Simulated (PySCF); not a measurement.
**C₂H₅NOSi: spin–spin coupling calculation**

- system: C₂H₅NOSi
- method: B97-D/IGLO-II indirect spin-spin coupling, non-relativistic, gas phase (PySCF 2.14.0)

The geometry comes from this level: GFN2-xTB. Figures and captions count atoms from 1; the log counts them from 0 in places.

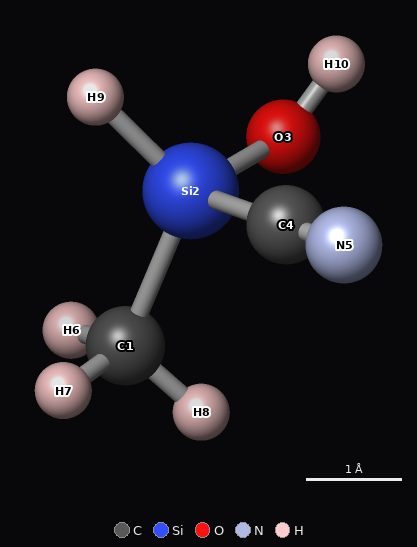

Figure 1. The structure (ball-and-stick view, seen at a tilt; atoms are numbered from 1 in the order of the input).

### Input file
```
{"job": {"kind": "j", "xc": "B97-D", "basis": "IGLO-II"}, "charge": 0, "multiplicity": 1}
C     -1.373733    -0.395123    -0.227516
Si     0.269446     0.270111     0.421945
O      0.494457     1.692690    -0.327576
C      1.634536    -0.923074    -0.064691
N      2.468872    -1.651620    -0.356443
H     -2.187768     0.280267     0.018156
H     -1.601327    -1.364383     0.205676
H     -1.354957    -0.509043    -1.308096
H      0.364497     0.398999     1.877654
H      1.294860     2.205830    -0.261638
```

The first line tells a small driver script what to run in PySCF; the rest is the geometry in Å.

Hardware: 1 CPU thread, shared host.

Run as:
```bash
OMP_NUM_THREADS=1 python <driver script> task.json out
```

### What the program printed
```
coarse grid: 9048 points
cycle   1  E = -498.4302848331  dE =  4.544e-01  |g| = 9.990e-01  |ddm| = 2.530e+00
cycle   2  E = -497.6803547278  dE =  7.499e-01  |g| = 2.132e+00  |ddm| = 2.458e+00
cycle   3  E = -498.5816579898  dE = -9.013e-01  |g| = 4.072e-01  |ddm| = 2.089e+00
cycle   4  E = -498.6067119340  dE = -2.505e-02  |g| = 2.480e-01  |ddm| = 3.205e-01
cycle   5  E = -498.6188400331  dE = -1.213e-02  |g| = 9.138e-02  |ddm| = 1.850e-01
cycle   6  E = -498.6205705748  dE = -1.731e-03  |g| = 1.487e-02  |ddm| = 5.874e-02
cycle   7  E = -498.6206264590  dE = -5.588e-05  |g| = 5.268e-03  |ddm| = 1.577e-02
cycle   8  E = -498.6206327608  dE = -6.302e-06  |g| = 1.069e-03  |ddm| = 4.726e-03
final grid: 83408 points
cycle   9  E = -498.6373342265  dE = -1.240e-04  |g| = 9.884e-03  |ddm| = 2.206e-02
cycle  10  E = -498.6372746339  dE =  5.959e-05  |g| = 1.867e-02  |ddm| = 1.557e-02
cycle  11  E = -498.6373363392  dE = -6.171e-05  |g| = 8.109e-03  |ddm| = 1.296e-02
cycle  12  E = -498.6373506768  dE = -1.434e-05  |g| = 1.366e-03  |ddm| = 4.491e-03
cycle  13  E = -498.6373510642  dE = -3.874e-07  |g| = 4.470e-04  |ddm| = 1.132e-03
cycle  14  E = -498.6373510995  dE = -3.522e-08  |g| = 1.140e-04  |ddm| = 3.452e-04
cycle  15  E = -498.6373511017  dE = -2.236e-09  |g| = 4.120e-05  |ddm| = 1.005e-04
cycle  16  E = -498.6373511021  dE = -4.036e-10  |g| = 5.058e-06  |ddm| = 3.465e-05
```

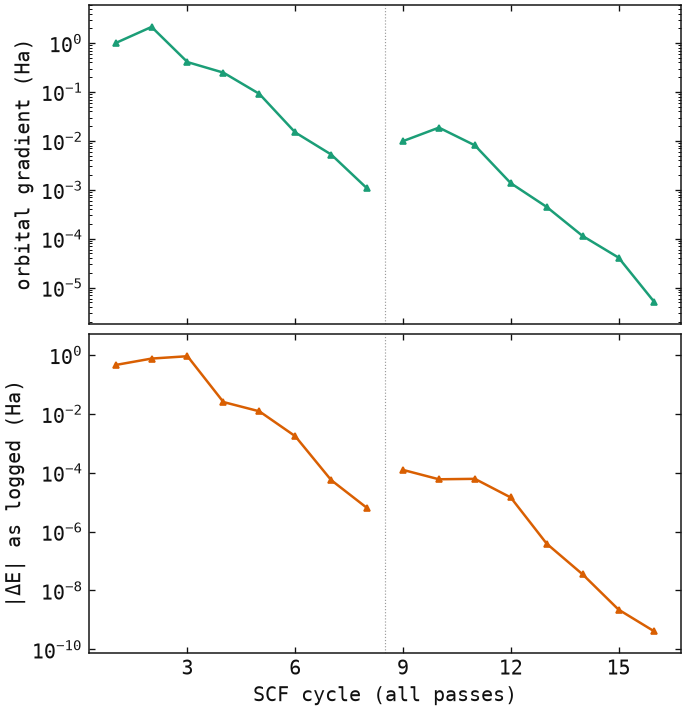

Figure 2. Convergence of the self-consistent field: orbital gradient and size of the energy change against the SCF cycle. The dotted line marks the change from a coarse to the final integration grid. The first 8 cycles use a coarse grid, the final grid takes over at cycle 9, and the field converges after 16 cycles in all.

```
converged SCF energy = -498.6373511021

Indirect spin-spin couplings (Hz)
  i      j    bonds     total        FC       PSO       DSO        SD
  0 C    1 Si   1    -93.080   -94.221     2.355    -0.090    -1.124
  0 C    2 O    2    -10.292   -10.434     0.130     0.013         -
  0 C    3 C    2      6.139     6.160    -0.032     0.011         -
  0 C    4 N    3     -0.353    -0.392    -0.001     0.025     0.015
  0 C    5 H    1    113.145   111.155     1.324     0.666         -
  0 C    6 H    1    111.406   109.391     1.356     0.660         -
  0 C    7 H    1    116.591   114.679     1.236     0.677         -
  0 C    8 H    2     10.279    10.469     0.118    -0.308         -
  0 C    9 H    3      5.664     5.770     0.580    -0.687         -
  1 Si   2 O    1    -29.614   -23.548    -6.355     0.043     0.245
  1 Si   3 C    1    -87.365   -88.133     1.512    -0.136    -0.609
  1 Si   4 N    2     -3.403    -4.588     0.710    -0.033     0.508
  1 Si   5 H    2      8.030     7.868     0.225     0.086    -0.148
  1 Si   6 H    2      3.990     3.881     0.191     0.080    -0.162
  1 Si   7 H    2      9.966     9.747     0.236     0.087    -0.104
  1 Si   8 H    1   -237.616  -237.824     1.112    -0.364    -0.540
  1 Si   9 H    2     -0.922    -1.738     0.358     0.621    -0.163
  2 O    3 C    2      0.542     0.427     0.107     0.007         -
  2 O    4 N    3     -0.106    -0.024     0.003    -0.018    -0.067
  2 O    5 H    3      0.492     0.508    -0.031     0.014         -
  2 O    6 H    3     -8.043    -8.141    -0.169     0.268         -
  2 O    7 H    3      0.373     0.374    -0.009     0.008         -
  2 O    8 H    2     -3.009    -3.193    -0.049     0.233         -
  2 O    9 H    1    -83.181   -71.254   -11.464    -0.463         -
  3 C    4 N    1     -9.116    -6.410     2.209     0.007    -4.923
  3 C    5 H    3      5.925     5.959     0.298    -0.332         -
  3 C    6 H    3     -0.444    -0.481    -0.045     0.082         -
  3 C    7 H    3      0.417     0.376    -0.050     0.091         -
  3 C    8 H    2     14.658    14.693    -0.012    -0.023         -
  3 C    9 H    3     -0.559    -0.573     0.049    -0.034         -
  4 N    5 H    4     -0.192    -0.203    -0.154     0.148     0.017
  4 N    8 H    3     -1.005    -0.849    -0.294     0.142    -0.003
  5 H    6 H    2    -14.804   -14.949     2.656    -2.511         -
  5 H    7 H    2    -14.623   -14.770     2.572    -2.424         -
  5 H    8 H    3     -0.288    -0.101     0.518    -0.704         -
  5 H    9 H    4     -0.655    -0.409     1.972    -2.218         -
  6 H    7 H    2    -14.833   -14.979     2.603    -2.458         -
  6 H    8 H    3     -0.637    -0.485     0.426    -0.578         -
  6 H    9 H    4      2.025     2.361     2.115    -2.451         -
  7 H    8 H    3      5.309     5.788     1.977    -2.455         -
  7 H    9 H    4     -0.685    -0.446     1.837    -2.077         -
  8 H    9 H    3     -1.364    -0.998     1.059    -1.426         -
```

### Summary

```tsv
quantity	value
outcome	converged
total energy	−498.637351 hartree
HOMO	−7.81 eV
LUMO	−1.40 eV
dipole moment	3.21 D
wall time	14 s
peak memory	0.47 GiB
```

Settings chosen away from the usual ones: B97-D/IGLO-II.

Hardware: one thread of Arm Neoverse V1. The machine was shared with other jobs.
